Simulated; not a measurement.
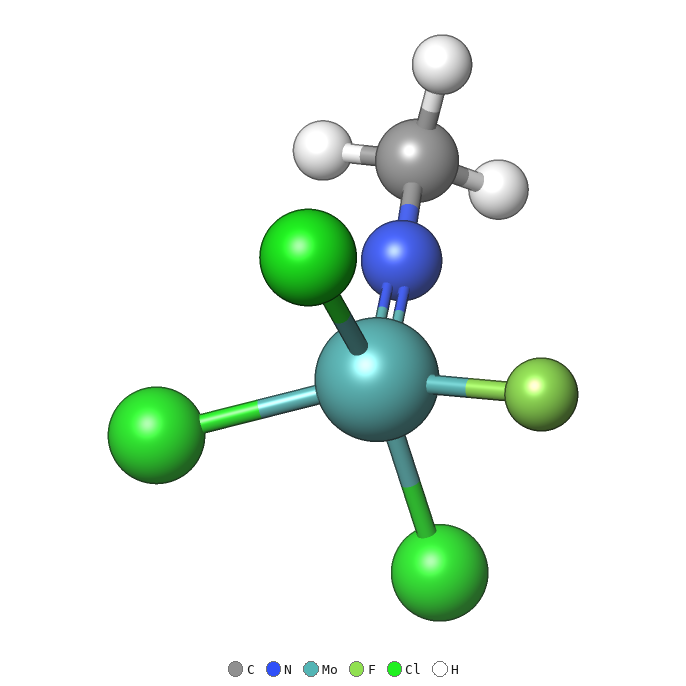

The picture shows the input geometry.

Input:

```yaml
crystal:
  periodic: [false, false, false]
  atoms:
    - {symbol: C, position_ang: [0.483227, -1.703332, -0.041777]}
    - {symbol: N, position_ang: [0.045739, -0.364018, -0.005783]}
    - {symbol: Mo, position_ang: [-0.408919, 1.241674, 0.034132]}
    - {symbol: F, position_ang: [-2.267304, 1.209583, 0.119462]}
    - {symbol: Cl, position_ang: [-0.693787, 1.741885, -2.187518]}
    - {symbol: Cl, position_ang: [-0.487377, 1.688093, 2.283930]}
    - {symbol: Cl, position_ang: [1.627724, 2.283411, -0.047468]}
    - {symbol: H, position_ang: [1.574127, -1.728791, -0.116059]}
    - {symbol: H, position_ang: [0.165549, -2.213626, 0.872085]}
    - {symbol: H, position_ang: [0.044121, -2.206178, -0.908202]}
basis:
  gaussian: {orbitals: def2-SVP}
hamiltonian: {xc: {name: r2SCAN}}
md: {timestep: 2 fs, n_steps: 20, ensemble: nve, temperature: 1500, initial_velocities: maxwell_boltzmann, seed: 849}
```

Command:

```sh
dft run in.yaml --threads 2 --pin off --events-out ev --progress --plain --max-ram 32768MiB --backend cpu
```

What the program printed (its end):

```
mean field -44701.46219165 eV, -1642.7484358039 hartree, gradient 1.6e-5 eV, S^2 0.000000; 1 other end points of the search recorded, 0 dependent functions left out
the calculation of the forces begins
reference -44701.46221604 eV, -1642.7484367000 hartree; 45, 45 occupied and 97, 97 virtual orbitals, 1540 factors
md step    20: t =    40.00 fs  T =   384.3 K  F+E_penalty+E_count = -44701.46219165 eV  E_kin = 0.397386 eV  conserved = -44701.06480608 eV  (39 SCF iters)
Total energy: -44701.46221604 eV, -1642.7484367000 hartree
Atom 0 at     0.458010    -1.740177     0.024485 Å, force     4.301079     0.028394     1.578780 eV/Å
Atom 1 at    -0.071871    -0.425481    -0.041062 Å, force    -0.771549    -2.116092     1.097524 eV/Å
Atom 2 at    -0.447981     1.210749     0.002856 Å, force     2.320955     1.763359     0.120226 eV/Å
Atom 3 at    -2.217069     1.462279     0.087767 Å, force    -2.103211    -0.033281     0.329281 eV/Å
Atom 4 at    -0.680917     1.655544    -2.287231 Å, force     0.293399    -0.041368     0.305468 eV/Å
Atom 5 at    -0.333557     1.608501     2.329056 Å, force    -0.480673    -0.363801    -0.251324 eV/Å
Atom 6 at     1.573495     2.438586     0.088926 Å, force    -0.305523    -0.492057    -0.626521 eV/Å
Atom 7 at     1.478060    -1.423756    -0.349093 Å, force    -0.390190    -1.285734    -0.871018 eV/Å
Atom 8 at     1.004348    -2.211805     1.016711 Å, force    -2.151818     1.785129    -1.034307 eV/Å
Atom 9 at     0.052478    -2.660627    -0.421603 Å, force    -0.712470     0.755451    -0.648111 eV/Å
Dipole moment:     0.215751    -0.993906    -0.026679 e Å
```

The calculation finished and met its thresholds.

Run time: the run behind this (10 atoms in its input) took 2.5 min on 2 threads of AMD EPYC 7R13. The host was shared, and the program was a development build.
